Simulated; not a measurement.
# CO on Ca(110): change of the work function, part 2 of 6

Wanted: Δφ(θ) for CO/Ca(110), starting from the shortbridge site.

Plane-wave DFT, PBE, built-in PAW (the session's first sound run).

So far, work function, upper face (eV): step 2 (the clean slab) 2.83.

## Step 3: The covered slab, k-mesh 2×3×1, coverage 0.111 ML

System of this step: CO/Ca(110). The cell holds 47 atoms: 45 Ca, 1 C and 1 O. Its edges and angles: a = 16.740 Å, b = 11.837 Å, c = 28.401 Å, α = 90.0°, β = 90.0°, γ = 90.0°. Vacuum lies along c.

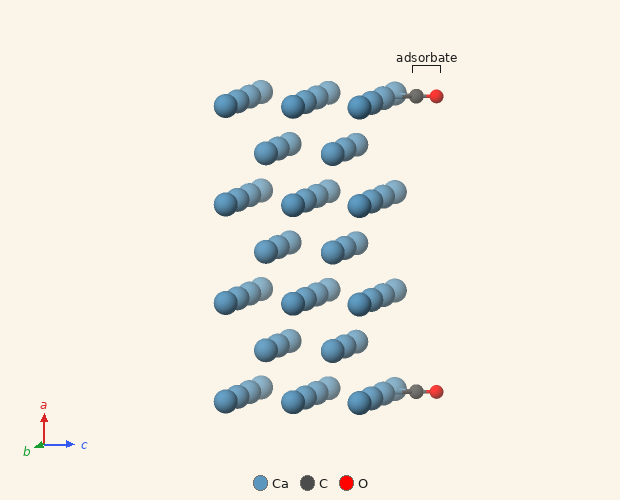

The cell of this step (calcium blue, carbon dark grey, oxygen red). Bonds to atoms that aren't drawn are left out. Some periodic images of atoms are drawn too.

The clean slab as it ended is repeated in the plane and the adsorbate is set on one face; the cell's size fixes the coverage, and the k-mesh shrinks with it to keep the sampling density about even. Adsorbate and upper layers relax, since the dipole depends on the height.

Input file input.yaml:

```yaml
crystal:
  lattice:
    - [16.74, 0.0, 0.0]
    - [0.0, 11.836967517, 0.0]
    - [0.0, 0.0, 28.4007016679]
  atoms:
    - { symbol: Ca, position: [0.0, 0.0, 0.3168935791] }
    - { symbol: Ca, position: [0.1666666667, 0.1666666667, 0.3863576346] }
    - { symbol: Ca, position: [0.0, 0.0, 0.4529487225] }
    - { symbol: Ca, position: [0.1666666667, 0.1666666667, 0.5210875217] }
    - { symbol: Ca, position: [0.0, 0.0, 0.5870555326] }
    - { symbol: Ca, position: [0.0, 0.3333333333, 0.3168935791] }
    - { symbol: Ca, position: [0.1666666667, 0.5, 0.3863576346] }
    - { symbol: Ca, position: [0.0, 0.3333333333, 0.4529487225] }
    - { symbol: Ca, position: [0.1666666667, 0.5, 0.5210875217] }
    - { symbol: Ca, position: [0.0, 0.3333333333, 0.5870555326] }
    - { symbol: Ca, position: [0.0, 0.6666666667, 0.3168935791] }
    - { symbol: Ca, position: [0.1666666667, 0.8333333333, 0.3863576346] }
    - { symbol: Ca, position: [0.0, 0.6666666667, 0.4529487225] }
    - { symbol: Ca, position: [0.1666666667, 0.8333333333, 0.5210875217] }
    - { symbol: Ca, position: [0.0, 0.6666666667, 0.5870555326] }
    - { symbol: Ca, position: [0.3333333333, 0.0, 0.3168935791] }
    - { symbol: Ca, position: [0.5, 0.1666666667, 0.3863576346] }
    - { symbol: Ca, position: [0.3333333333, 0.0, 0.4529487225] }
    - { symbol: Ca, position: [0.5, 0.1666666667, 0.5210875217] }
    - { symbol: Ca, position: [0.3333333333, 0.0, 0.5870555326] }
    - { symbol: Ca, position: [0.3333333333, 0.3333333333, 0.3168935791] }
    - { symbol: Ca, position: [0.5, 0.5, 0.3863576346] }
    - { symbol: Ca, position: [0.3333333333, 0.3333333333, 0.4529487225] }
    - { symbol: Ca, position: [0.5, 0.5, 0.5210875217] }
    - { symbol: Ca, position: [0.3333333333, 0.3333333333, 0.5870555326] }
    - { symbol: Ca, position: [0.3333333333, 0.6666666667, 0.3168935791] }
    - { symbol: Ca, position: [0.5, 0.8333333333, 0.3863576346] }
    - { symbol: Ca, position: [0.3333333333, 0.6666666667, 0.4529487225] }
    - { symbol: Ca, position: [0.5, 0.8333333333, 0.5210875217] }
    - { symbol: Ca, position: [0.3333333333, 0.6666666667, 0.5870555326] }
    - { symbol: Ca, position: [0.6666666667, 0.0, 0.3168935791] }
    - { symbol: Ca, position: [0.8333333333, 0.1666666667, 0.3863576346] }
    - { symbol: Ca, position: [0.6666666667, 0.0, 0.4529487225] }
    - { symbol: Ca, position: [0.8333333333, 0.1666666667, 0.5210875217] }
    - { symbol: Ca, position: [0.6666666667, 0.0, 0.5870555326] }
    - { symbol: Ca, position: [0.6666666667, 0.3333333333, 0.3168935791] }
    - { symbol: Ca, position: [0.8333333333, 0.5, 0.3863576346] }
    - { symbol: Ca, position: [0.6666666667, 0.3333333333, 0.4529487225] }
    - { symbol: Ca, position: [0.8333333333, 0.5, 0.5210875217] }
    - { symbol: Ca, position: [0.6666666667, 0.3333333333, 0.5870555326] }
    - { symbol: Ca, position: [0.6666666667, 0.6666666667, 0.3168935791] }
    - { symbol: Ca, position: [0.8333333333, 0.8333333333, 0.3863576346] }
    - { symbol: Ca, position: [0.6666666667, 0.6666666667, 0.4529487225] }
    - { symbol: Ca, position: [0.8333333333, 0.8333333333, 0.5210875217] }
    - { symbol: Ca, position: [0.6666666667, 0.6666666667, 0.5870555326] }
    - { symbol: C, position: [0.0, 0.1666666667, 0.6422623596] }
    - { symbol: O, position: [0.0, 0.1666666667, 0.6831064209] }
kpoints:
  mp_grid: { grid: [2, 3, 1] }
hamiltonian:
  xc: pbe
scf:
  occupations: { method: fermi_dirac, width: 0.1 }
  convergence: { dr2_threshold: 1.0e-08 }
efield:
  axis: 3
  dipole_correction: true
  ramp_position: 0.97
  ramp_width: 0.06
relax:
  f_tol: 0.02
  max_steps: 60
  constraints:
    - { sites: [0, 1, 5, 6, 10, 11, 15, 16, 20, 21, 25, 26, 30, 31, 35, 36, 40, 41] }
output:
  bader: true
  write_potential: true
  write_density: true
  volumetric_format: npy
```

Run with:

```console
> dft run input.yaml --threads 4 --pin off --max-ram 12288MiB --backend cpu --events-out ev --progress --plain --runs-dir out
```

Numbers of over 12 decimals in the logs are rounded to 6 here.

The log of the run:

```text
[...]
Crystal: 47 atoms, lattice volume = 5627.623 Å³
Basis set: ecut = 420 eV, 110023 PW (Γ), exchange–correlation on 240×160×384 points (8 copies of the dense FFT grid, shifted against one another)
Bands: 277, of which v1, the nominal top of the filled ones, is band 230 counted from 1 (229 counted from 0)
Symmetry: 4 space group operations
[...]
k-points: 4 of 6
[...]
SCF iter   1: F=—  HF=-82563.703147 eV  |F-HF|=—  |Δ(HF+E_count)|=         —  Δρ=2.09e-3  dr2=2.52e0  ethr=1.77e-3  p=-0.431 e·Å  D=-1.39e-2 V/Å  ΔV_dip=0.39 eV  dr2_dipole=4.66e-1  V_vac-E_F(+/−)=2.94/2.55 eV  ⟨swp⟩=20.5  Hψ=8650  notcnv=0
[...]
SCF iter  11: F=-82563.557921 eV  HF=-82563.557921 eV  |F-HF|=7.49e-8  |Δ(HF+E_count)|=   1.96e-7  Δρ=3.01e-7  dr2=8.36e-9  ethr=2.17e-12  p=-0.172 e·Å  D=-5.54e-3 V/Å  ΔV_dip=0.16 eV  dr2_dipole=1.77e-10  V_vac-E_F(+/−)=2.98/2.82 eV  ⟨swp⟩=16.0  Hψ=9370  notcnv=0
SCF 1 converged in 11 iterations: F = -82563.557921 eV  dr2 = 8.36e-9
[...]
relax step   1: F+E_penalty+E_count = -82563.55792111 eV  Δ(F+E_penalty+E_count) = +0.000e0 eV  max|allowed force component| = 1.923e0 eV/Å  Δτ_max = 0.0000 Å  (11 SCF iters, accepted)
[...]
SCF iter  11: F=-82563.649033 eV  HF=-82563.649033 eV  |F-HF|=1.40e-8  |Δ(HF+E_count)|=   1.45e-7  Δρ=1.32e-7  dr2=1.84e-9  ethr=2.17e-12  p=-0.211 e·Å  D=-6.78e-3 V/Å  ΔV_dip=0.19 eV  dr2_dipole=4.33e-12  V_vac-E_F(+/−)=3.01/2.82 eV  ⟨swp⟩=13.2  Hψ=9388  notcnv=0
SCF 2 converged in 11 iterations: F = -82563.649033 eV  dr2 = 1.84e-9
[...]
relax step   2: F+E_penalty+E_count = -82563.64903348 eV  Δ(F+E_penalty+E_count) = -9.111e-2 eV  max|allowed force component| = 1.186e-1 eV/Å  Δτ_max = 0.1933 Å  (11 SCF iters, accepted)
SCF iter   1: F=—  HF=-82563.695378 eV  |F-HF|=—  |Δ(HF+E_count)|=         —  Δρ=3.47e-3  dr2=2.66e-1  ethr=7.85e-4  p=-0.211 e·Å  D=-6.78e-3 V/Å  ΔV_dip=0.19 eV  dr2_dipole=5.26e-4  V_vac-E_F(+/−)=3.01/2.82 eV  ⟨swp⟩=4.0  Hψ=2955  notcnv=0
[...]
SCF iter  10: F=-82563.670335 eV  HF=-82563.670334 eV  |F-HF|=1.41e-7  |Δ(HF+E_count)|=   6.08e-8  Δρ=2.61e-7  dr2=5.90e-9  ethr=2.17e-12  p=-0.230 e·Å  D=-7.41e-3 V/Å  ΔV_dip=0.21 eV  dr2_dipole=7.60e-11  V_vac-E_F(+/−)=3.03/2.82 eV  ⟨swp⟩=11.5  Hψ=7554  notcnv=0
SCF 3 converged in 10 iterations: F = -82563.670335 eV  dr2 = 5.90e-9
[...]
relax step   3: F+E_penalty+E_count = -82563.67033452 eV  Δ(F+E_penalty+E_count) = -2.130e-2 eV  max|allowed force component| = 2.632e-1 eV/Å  Δτ_max = 0.1810 Å  (10 SCF iters, accepted)
[...]
relax step   4: F+E_penalty+E_count = -82563.67224685 eV  Δ(F+E_penalty+E_count) = -1.912e-3 eV  max|allowed force component| = 5.574e-2 eV/Å  Δτ_max = 0.0193 Å  (9 SCF iters, accepted)
[...]
relax step   5: F+E_penalty+E_count = -82563.67293830 eV  Δ(F+E_penalty+E_count) = -6.915e-4 eV  max|allowed force component| = 7.122e-2 eV/Å  Δτ_max = 0.0126 Å  (8 SCF iters, accepted)
SCF iter   1: F=—  HF=-82563.672770 eV  |F-HF|=—  |Δ(HF+E_count)|=         —  Δρ=8.76e-5  dr2=4.53e-4  ethr=2.29e-6  p=-0.224 e·Å  D=-7.21e-3 V/Å  ΔV_dip=0.20 eV  dr2_dipole=2.60e-5  V_vac-E_F(+/−)=3.02/2.82 eV  ⟨swp⟩=3.0  Hψ=2284  notcnv=0
[...]
SCF iter   7: F=-82563.673005 eV  HF=-82563.673005 eV  |F-HF|=5.61e-8  |Δ(HF+E_count)|=   1.08e-7  Δρ=1.83e-7  dr2=3.22e-9  ethr=2.17e-12  p=-0.225 e·Å  D=-7.23e-3 V/Å  ΔV_dip=0.21 eV  dr2_dipole=5.35e-11  V_vac-E_F(+/−)=3.02/2.82 eV  ⟨swp⟩=11.5  Hψ=7226  notcnv=0
SCF 6 converged in 7 iterations: F = -82563.673005 eV  dr2 = 3.22e-9
relax step   6: F+E_penalty+E_count = -82563.67300472 eV  Δ(F+E_penalty+E_count) = -6.642e-5 eV  max|allowed force component| = 1.321e-3 eV/Å  Δτ_max = 0.0044 Å  (7 SCF iters, accepted)
NSCF: frozen V_eff on 4 k-points
[...]
WARN: The output density's exchange-correlation potential varies sharply where the density is thin. Do not read a vacuum level from v_tot or v_xc, or from such a field of the output density. On a cell that repeats whose density bears no net charge and no dipole along the vacuum's axis use v_es (v_loc + v_h of the components); under efield.dipole_correction with no amplitude use v_es + v_field, which holds any externa [...]
SCF converged after 7 iterations
Free energy (F): -82563.673005 eV
[...]
Internal energy: -82561.511772 eV  (E = F + TS)
E sigma→0 (E₀):  -82562.592388 eV
Entropy (-TS):   -2.161233 eV (-45.984 meV/atom)
Fermi energy:    -0.137895 eV
Dipole field:    D = -0.007232 V/Å  (p = -0.224910 e·Å, saw-weighted, corrected)
Work function:   Φ+ = 3.0249 eV   Φ− = 2.8195 eV
[...]
--- Forces (eV/Å), atoms counted from 1 ---
  atom   1  Ca    -0.00000000    -0.00383986     0.10424135
  atom   2  Ca     0.00836349     0.00000000    -0.09244296
  atom   3  Ca    -0.00000000    -0.00015364     0.00052774
  atom   4  Ca     0.00008150     0.00000000     0.00025781
  atom   5  Ca     0.00000000    -0.00013707    -0.00034766
  atom   6  Ca    -0.00000000     0.00383986     0.10424135
  atom   7  Ca    -0.00600903    -0.01096310    -0.07106151
  atom   8  Ca    -0.00000000     0.00015364     0.00052774
  atom   9  Ca    -0.00036224     0.00032547    -0.00000857
  atom  10  Ca     0.00000000     0.00013707    -0.00034766
  atom  11  Ca     0.00000000     0.00000000     0.06750106
  atom  12  Ca    -0.00600903     0.01096310    -0.07106151
  atom  13  Ca     0.00000000     0.00000000     0.00024548
  atom  14  Ca    -0.00036224    -0.00032547    -0.00000857
  atom  15  Ca     0.00000000     0.00000000    -0.00077068
  atom  16  Ca     0.00535000     0.00000134     0.07406386
  atom  17  Ca     0.00000000     0.00000000    -0.10049969
  atom  18  Ca    -0.00011745    -0.00002105    -0.00005150
  atom  19  Ca     0.00000000     0.00000000     0.00017517
  atom  20  Ca     0.00077498     0.00025405    -0.00000211
  atom  21  Ca     0.00535000    -0.00000134     0.07406386
  atom  22  Ca    -0.00000000     0.00437910    -0.08643209
  atom  23  Ca    -0.00011745     0.00002105    -0.00005150
  atom  24  Ca     0.00000000     0.00009110    -0.00024156
  atom  25  Ca     0.00077498    -0.00025405    -0.00000211
  atom  26  Ca    -0.00296205     0.00000000     0.08515282
  atom  27  Ca    -0.00000000    -0.00437910    -0.08643209
  atom  28  Ca     0.00001065     0.00000000    -0.00017411
  atom  29  Ca     0.00000000    -0.00009110    -0.00024156
  atom  30  Ca     0.00053207     0.00000000     0.00017652
  atom  31  Ca    -0.00535000     0.00000134     0.07406386
  atom  32  Ca    -0.00836349     0.00000000    -0.09244296
  atom  33  Ca     0.00011745    -0.00002105    -0.00005150
  atom  34  Ca    -0.00008150     0.00000000     0.00025781
  atom  35  Ca    -0.00077498     0.00025405    -0.00000211
  atom  36  Ca    -0.00535000    -0.00000134     0.07406386
  atom  37  Ca     0.00600903    -0.01096310    -0.07106151
  atom  38  Ca     0.00011745     0.00002105    -0.00005150
  atom  39  Ca     0.00036224     0.00032547    -0.00000857
  atom  40  Ca    -0.00077498    -0.00025405    -0.00000211
  atom  41  Ca     0.00296205     0.00000000     0.08515282
  atom  42  Ca     0.00600903     0.01096310    -0.07106151
  atom  43  Ca    -0.00001065     0.00000000    -0.00017411
  atom  44  Ca     0.00036224    -0.00032547    -0.00000857
  atom  45  Ca    -0.00053207     0.00000000     0.00017652
  atom  46  C      0.00000000     0.00000000    -0.00116858
  atom  47  O      0.00000000     0.00000000     0.00132080
  max |Σ_I F_I| component: 2.00e-8 eV/Å
--- Band table (eV) ---
  k-point 0: bands = [... 226 lower, -0.2515, -0.2478, -0.1707, -0.1325, -0.1279, -0.0822, -0.0234, 0.0517, ... 43 higher]
  k-point 1: bands = [... 226 lower, -0.2688, -0.1766, -0.1634, -0.1328, -0.0746, -0.0545, -0.0392, 0.0006, ... 43 higher]
  k-point 2: bands = [... 226 lower, -0.1485, -0.1452, -0.1127, -0.0987, -0.0958, -0.0861, -0.0732, -0.0555, ... 43 higher]
  k-point 3: bands = [... 226 lower, -0.2843, -0.2259, -0.2116, -0.2110, -0.1530, -0.1294, -0.1290, -0.1096, ... 43 higher]
--- Relaxed structure (6 steps of the walk, 6 accepted, 0 SCFs on fresh bases) ---
  F+E_penalty+E_count = -82563.67300472 eV   max|allowed force component| = 1.321e-3 eV/Å
  atoms:
    - { symbol: Ca, position: [0.0, 1.6666660959142907e-11, 0.316894] }
    - { symbol: Ca, position: [0.1666666667, 0.166667, 0.386358] }
    - { symbol: Ca, position: [0.0, 0.00112833, 0.453821] }
    - { symbol: Ca, position: [0.169707, 0.166667, 0.520817] }
    - { symbol: Ca, position: [0.0, 0.012825, 0.589107] }
    - { symbol: Ca, position: [0.0, 0.333333, 0.316894] }
    - { symbol: Ca, position: [0.1666666667, 0.500000, 0.386358] }
    - { symbol: Ca, position: [0.0, 0.332205, 0.453821] }
    - { symbol: Ca, position: [0.166294, 0.499466, 0.521591] }
    - { symbol: Ca, position: [0.0, 0.320508, 0.589107] }
    - { symbol: Ca, position: [0.0, 0.666667, 0.316894] }
    - { symbol: Ca, position: [0.1666666667, 0.833333, 0.386358] }
    - { symbol: Ca, position: [0.0, 0.666667, 0.452664] }
    - { symbol: Ca, position: [0.166294, 0.833868, 0.521591] }
    - { symbol: Ca, position: [0.0, 0.666667, 0.587464] }
    - { symbol: Ca, position: [0.3333333333, 1.6666660959142907e-11, 0.316894] }
    - { symbol: Ca, position: [0.5, 0.166667, 0.386358] }
    - { symbol: Ca, position: [0.333835, -0.000485265, 0.452863] }
    - { symbol: Ca, position: [0.5, 0.166667, 0.521070] }
    - { symbol: Ca, position: [0.334706, -0.000199546, 0.587583] }
    - { symbol: Ca, position: [0.3333333333, 0.333333, 0.316894] }
    - { symbol: Ca, position: [0.5, 0.500000, 0.386358] }
    - { symbol: Ca, position: [0.333835, 0.333819, 0.452863] }
    - { symbol: Ca, position: [0.5, 0.500530, 0.521219] }
    - { symbol: Ca, position: [0.334706, 0.333533, 0.587583] }
    - { symbol: Ca, position: [0.3333333333, 0.666667, 0.316894] }
    - { symbol: Ca, position: [0.5, 0.833333, 0.386358] }
    - { symbol: Ca, position: [0.333026, 0.666667, 0.453064] }
    - { symbol: Ca, position: [0.5, 0.832804, 0.521219] }
    - { symbol: Ca, position: [0.333133, 0.666667, 0.587433] }
    - { symbol: Ca, position: [0.6666666667, 1.6666660959142907e-11, 0.316894] }
    - { symbol: Ca, position: [0.8333333333, 0.166667, 0.386358] }
    - { symbol: Ca, position: [0.666165, -0.000485265, 0.452863] }
    - { symbol: Ca, position: [0.830293, 0.166667, 0.520817] }
    - { symbol: Ca, position: [0.665294, -0.000199546, 0.587583] }
    - { symbol: Ca, position: [0.6666666667, 0.333333, 0.316894] }
    - { symbol: Ca, position: [0.8333333333, 0.500000, 0.386358] }
    - { symbol: Ca, position: [0.666165, 0.333819, 0.452863] }
    - { symbol: Ca, position: [0.833706, 0.499466, 0.521591] }
    - { symbol: Ca, position: [0.665294, 0.333533, 0.587583] }
    - { symbol: Ca, position: [0.6666666667, 0.666667, 0.316894] }
    - { symbol: Ca, position: [0.8333333333, 0.833333, 0.386358] }
    - { symbol: Ca, position: [0.666974, 0.666667, 0.453064] }
    - { symbol: Ca, position: [0.833706, 0.833868, 0.521591] }
    - { symbol: Ca, position: [0.666867, 0.666667, 0.587433] }
    - { symbol: C, position: [0.0, 0.166667, 0.654667] }
    - { symbol: O, position: [0.0, 0.166667, 0.696043] }
--- Bader charges: 47 sites ---
  site symbol  charge [e]  shift [e]
     0     Ca     -0.3364     0.0000
     1     Ca      0.1817     0.0000
     2     Ca      0.3063     0.0000
     3     Ca      0.2289     0.0000
     4     Ca      0.0500     0.0000
     5     Ca     -0.3364     0.0000
     6     Ca      0.2102     0.0000
     7     Ca      0.3063     0.0000
     8     Ca      0.2321     0.0000
     9     Ca      0.0501     0.0000
    10     Ca     -0.3727     0.0000
    11     Ca      0.2102     0.0000
    12     Ca      0.3471     0.0000
    13     Ca      0.2320     0.0000
    14     Ca     -0.5708     0.0000
    15     Ca     -0.3640     0.0000
    16     Ca      0.1505     0.0000
    17     Ca      0.3292     0.0000
    18     Ca      0.2907     0.0000
    19     Ca     -0.4163     0.0000
    20     Ca     -0.3640     0.0000
    21     Ca      0.1742     0.0000
    22     Ca      0.3292     0.0000
    23     Ca      0.2681     0.0000
    24     Ca     -0.4163     0.0000
    25     Ca     -0.3446     0.0000
    26     Ca      0.1742     0.0000
    27     Ca      0.3165     0.0000
    28     Ca      0.2681     0.0000
    29     Ca     -0.4078     0.0000
    30     Ca     -0.3640     0.0000
    31     Ca      0.1817     0.0000
    32     Ca      0.3292     0.0000
    33     Ca      0.2290     0.0000
    34     Ca     -0.4163     0.0000
    35     Ca     -0.3640     0.0000
    36     Ca      0.2102     0.0000
    37     Ca      0.3292     0.0000
    38     Ca      0.2320     0.0000
    39     Ca     -0.4163     0.0000
    40     Ca     -0.3446     0.0000
    41     Ca      0.2102     0.0000
    42     Ca      0.3165     0.0000
    43     Ca      0.2320     0.0000
    44     Ca     -0.4078     0.0000
    45      C      0.4203     0.0047
    46      O     -1.1039     0.0046
  estimated error of the sums over rays = 4.7e-4 e
```

Wall time 25 min (4 threads of Arm Neoverse V2, shared host); peak memory 9.1 GiB.

Step by step:

```csv
step,energy less that of the first step (eV),largest force component (eV/Å)
1,0.0000,1.9230
2,-0.0911,0.1186
3,-0.1124,0.2632
4,-0.1143,0.0557
5,-0.1150,0.0712
6,-0.1151,0.0013
```

Forces are held to the 4 operations that the run works with; a distortion that breaks them can't arise in this run.

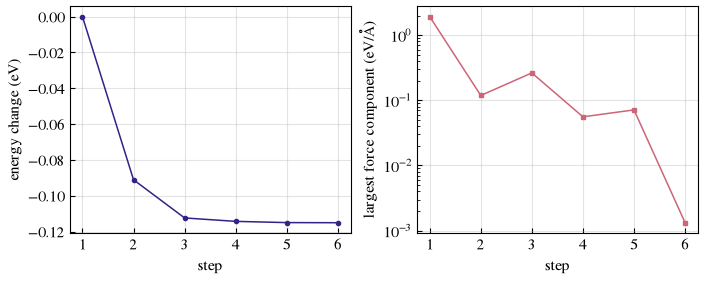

Energy and largest force along the relaxation.

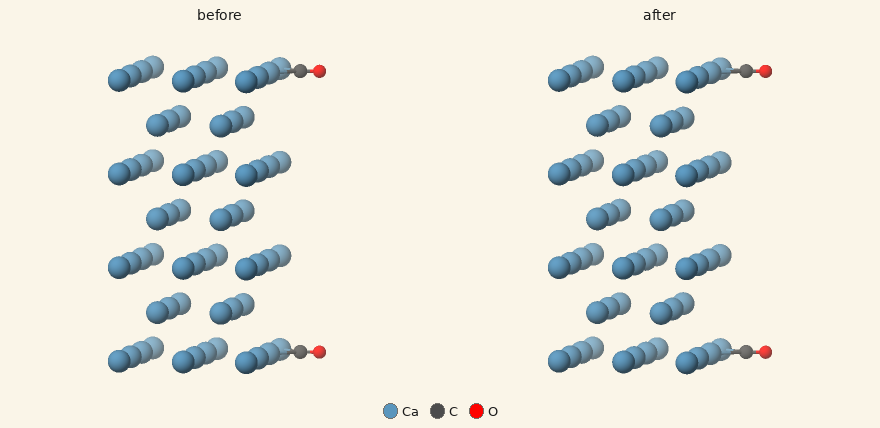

The structure before and after the relaxation, drawn at the same scale. Bonds to atoms that aren't drawn are left out.

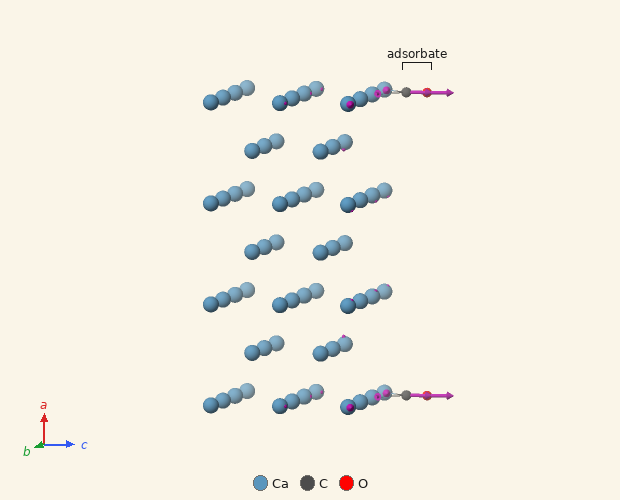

Displacements in the relaxation, exaggerated; the longest in the cell stands for 0.37 Å. Bonds to atoms that aren't drawn are left out. Some periodic images of atoms are drawn too.

The atoms that moved most (Å):

```csv
atom,dx,dy,dz,length
O47,0.000,0.000,0.367,0.367
C46,0.000,0.000,0.352,0.352
Ca10,0.000,-0.152,0.058,0.163
Ca5,0.000,0.152,0.058,0.163
Ca4,0.051,0.000,-0.008,0.051
Ca34,-0.051,0.000,-0.008,0.051
Ca8,0.000,-0.013,0.025,0.028
Ca3,0.000,0.013,0.025,0.028
```

This step gave:

```yaml
energy_at_zero_smearing: -82562.5924 eV
work_function_upper_face: 3.025 eV
work_function_lower_face: 2.820 eV
dipole_along_the_normal: -0.2249 e·Å
step_between_the_vacuum_levels: 0.2054 eV
```

Running mean over 1.973 Å of the planar mean; the ramp of the sawtooth is left out. Electron's electrostatic potential energy less the Fermi level against z:

```csv
z (Å),electron's electrostatic potential energy less the Fermi level (eV)
4,2.82
6,2.70
8,-0.382
10,-2.93
12,-3.06
14,-2.90
16,-3.22
18,0.595
20,2.71
22,3.02
24,3.02
```

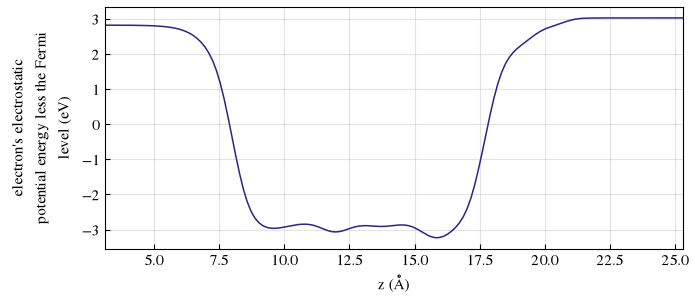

Electron's electrostatic potential energy less the Fermi level, plotted against z.

The relaxation took 6 steps and lowered the energy by 0.12 eV; the largest force on the free atoms ends at 0.0013 eV/Å.

The covered face has 3.02 eV, +0.19 eV against the clean one; the bare back face has moved by -0.00 eV, a measure of how thin the slab is.

(Continued in part 3 of 6.)

[Logs are printed without paths, hosts, clocks, repeated set-up lines and the standing remarks that a program may print on its own settings, such as how far it seeks lower states.]

[Hosts, paths, dates, database ids (printed as entryN), source tags and the programs' standing remarks are cut or masked in the printed files.]

[Maps of the electrostatic potential energy from the program leave out the sawtooth potential of an applied field or a dipole correction, so their vacuum need not be flat; planar profiles and work functions include it.]
